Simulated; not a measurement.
## Electronic structure of CBClSi in real space

```yaml
atoms:
  - { symbol: C, position_ang: [0.0000, 0.0000, -0.7434] }
  - { symbol: B, position_ang: [0.0000, 0.0000, 0.6276] }
  - { symbol: Cl, position_ang: [0.0000, 0.0000, -2.3748] }
  - { symbol: Si, position_ang: [0.0000, 0.0000, 2.4905] }
```

Geometry: PBE-D3(BJ)/def2-SVP.

Method: isolated molecule in a Gaussian basis; Kohn-Sham density functional theory, functional PBE0.

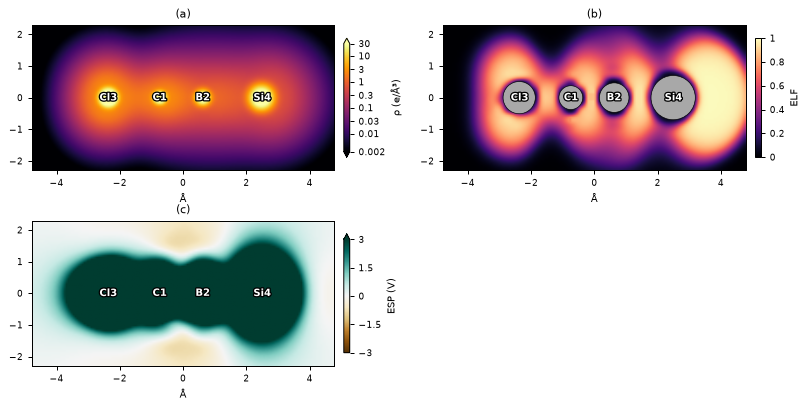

Figure 1. (a) total electron density; (b) electron localisation function; (c) electrostatic potential on a plane that holds the molecular axis. Grey discs cover the atomic cores in the ELF map.

What does the map show?

Answer.
- The section cuts through C, B, Cl and Si sites.
- C–B (1.37 Å): the density is about 1.8 e/Å³ at the midpoint; the ELF peaks at about 0.85 between the atoms, as expected for a covalent bond.
- C–Cl (1.63 Å): ρ at the midpoint is about 1.7 e/Å³; the ELF peaks at about 0.90 between the atoms, as expected for a covalent bond.
- Si–B (1.86 Å): ρ is about 0.91 e/Å³ halfway; the ELF peaks at about 0.95 between the atoms: a covalent bond.
- The ELF also peaks beside Cl3 and Si4, away from the bonds: lone-pair regions.
- In this plane, outside the dense part of the molecule, the potential is most negative (−0.8 V) near C1.

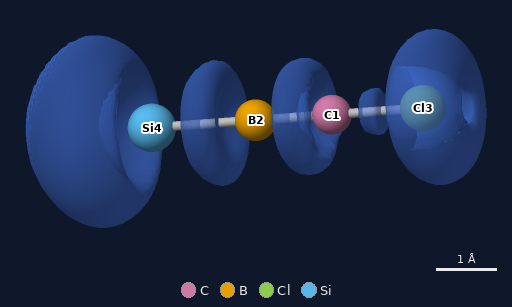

Figure 2. Isosurface of the ELF at 0.8 (blue), seen from one side. Only the valence region is drawn (cores and ρ < 0.01 e/Å³ removed).

What do the ELF domains correspond to?

Answer. At this value the surface marks out one region between bonded B–C atoms (shared pairs), one region between bonded B–Si atoms (shared pairs), one region between bonded C–Cl atoms (shared pairs), one ring or bowl of non-bonding electrons around Cl and one lobe on Si, pointing away from the bonds (lone pairs).

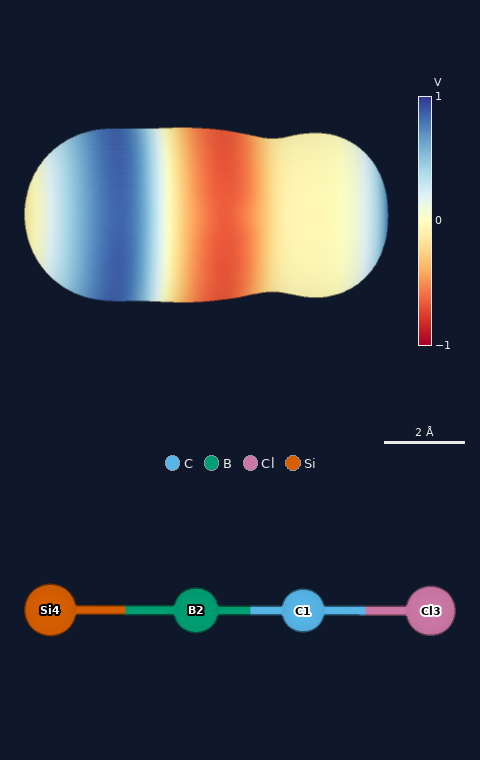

Figure 3. The molecular electrostatic potential painted on the density surface at 0.001 e/bohr³, seen across its widest extent; red is negative and blue positive. The bare structure is drawn below in the same view.

Where is the surface potential most negative and most positive?

Answer. The most negative region (about −0.7 V, or −16 kcal/mol for a unit charge) lies over C1, the most positive (about +0.9 V, or +21 kcal/mol for a unit charge) over Cl3 and Si4. Cl3 shows a σ-hole: about +0.9 V, or +21 kcal/mol for a unit charge at the tip opposite its bond, against about 0.0 V on its flanks.

Time and hardware: the run behind this (4 atoms in its input) took 9.6 s (wall time) on one thread of Intel Xeon at 2.5 GHz (Skylake/Cascade Lake). Launch command: `dft run input.yaml --threads 1 --pin off --max-ram 2610MiB --events-out events.jsonl --progress --plain --runs-dir runs`. The host was shared, so the time is rough. The program was a development build.
